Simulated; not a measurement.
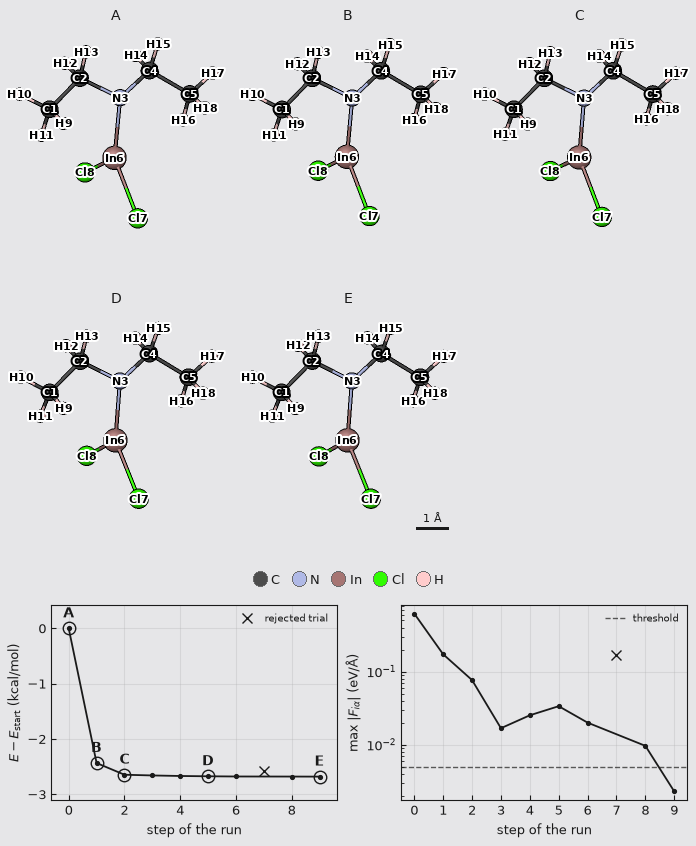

Frames of a relaxation of C₄H₁₀Cl₂InN, marked on the history of the run. The picture is a ball-and-stick view, seen at a tilt.

The start comes from PBE-D4/def2-SVP.

These are results of RKS PBE0-D4/def2-TZVP, not measurements. (force threshold 0.005 eV/Å; at most 150 steps)

What happens along the run?

The atom that moves furthest after the best rigid fit is Cl8 (0.14 Å). By element the largest moves are Cl 0.14 Å, H 0.13 Å, In 0.08 Å, C 0.05 Å, N 0.02 Å. Some distances before and after: C1–In6 3.145 → 3.085 Å, N3–In6 2.101 → 2.041 Å, In6–Cl7 2.361 → 2.312 Å, In6–Cl8 2.380 → 2.332 Å. Over 8 accepted moves (9 points after the start) the energy falls by 2.68 kcal/mol. The largest force component goes from 0.62 to 0.0023 eV/Å. The line search rejected the trial step at point 7 of the run, counted from 0. The run took about 30 s of wall time on a shared GPU. From step 0 to 1: Cl8 moves most (0.11 Å), energy −2.43 kcal/mol. From step 1 to 2: Cl7 moves most (0.03 Å), energy −0.21 kcal/mol. From step 2 to 5: Cl7 moves most (0.08 Å), energy −0.03 kcal/mol. From step 5 to 9: Cl8 moves most (0.02 Å), energy −0.01 kcal/mol.

Hardware: one NVIDIA H100 GPU, with 4 threads of AMD EPYC 7R13. The host and GPU were shared, and the program was a development build.
